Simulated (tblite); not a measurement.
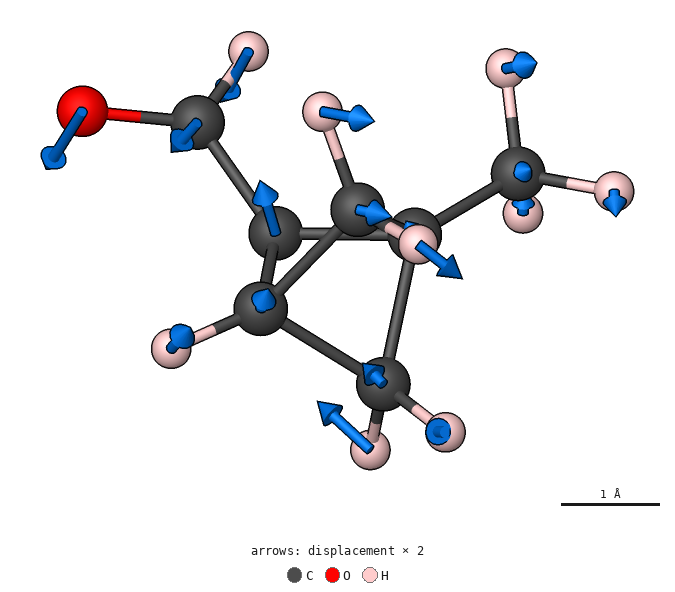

This is a relaxation of C7H9O (multiplicity 2). The starting structure is drawn; blue arrows show the displacements, 2 times their true length. The two geometries are superimposed by the best rigid fit.

The picture is a ball-and-stick view, seen from a free direction.

Theory: GFN2-xTB geometry optimisation, gas phase (tblite). 

Question: Describe the change and its energy.

Answer: Over 76 geometry steps the energy falls by 41.6 kJ/mol. The largest move after the best rigid fit is that of the O atom, 0.57 Å. By element the largest moves are O 0.57 Å, H 0.44 Å, C 0.35 Å. Among the contacts that change: C–C 1.463 → 1.396 Å, C–C 1.596 → 1.555 Å, C–C 1.461 → 1.496 Å, C–C 1.568 → 1.546 Å. Bond angles that change, for instance: C–C–C 127.8° → 140.8°, C–C–C 128.3° → 140.4°, C–C–C 123.1° → 129.4°.

Cost: the GFN2-xTB geometry optimisation behind this (17 atoms in its input) took 0.69 s (wall time) on one thread of Arm Neoverse N1, with a peak memory of 0.18 GiB. The host was shared with other jobs.
